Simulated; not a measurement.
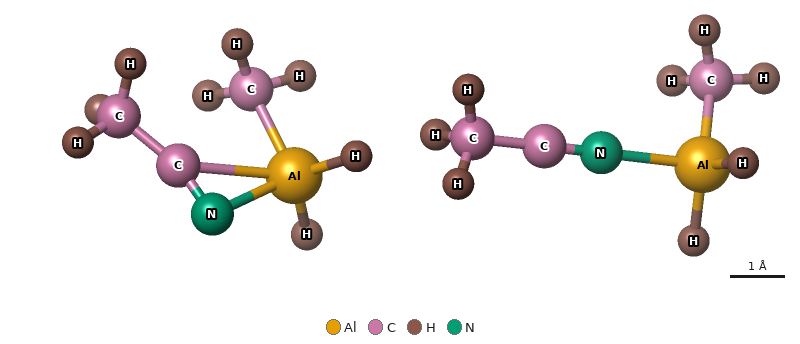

Two geometries of C$_{3}$H$_{8}$AlN (started from a transition state, displaced along its imaginary mode), drawn at one scale. One is the start of a relaxation, the other its converged end. The picture is a ball-and-stick view, seen at a tilt.

All numbers below come from an electronic-structure code, RKS PBE0-D4/def2-TZVP. Settings: force threshold 0.005 eV/Å; at most 200 steps.

Question: Which of the two is the end point?

Answer: The right one is the relaxed one. Over 17 geometry steps the energy falls by 79.1 kJ/mol. Largest force component: 0.66 eV/Å at the start, 0.0017 eV/Å at the end. The atom that moves furthest after the best rigid fit is an H atom (1.55 Å). By element the largest moves are H 1.55 Å, N 1.35 Å, C 1.29 Å, Al 0.34 Å. Near-neighbour distances that change, for instance: Al–C 2.332 → 3.178 Å, C–N 1.165 → 1.143 Å, C–C 1.462 → 1.442 Å, Al–N 2.050 → 2.035 Å. Bond angles that change, for instance: Al–N–C 88.6° → 179.8°, N–C–C 161.0° → 179.8°, Al–C–H 91.9° → 110.5°.

Timing: the PBE0-D4/def2-TZVP run behind this (13 atoms in its input) took 27 s on 8 threads of Intel Xeon Platinum 8488C. Command: `dft run in.yaml --threads 8 --pin off --events-out ev --progress --plain --max-ram 19148MiB`. The host was shared with other jobs. The program was a development build.
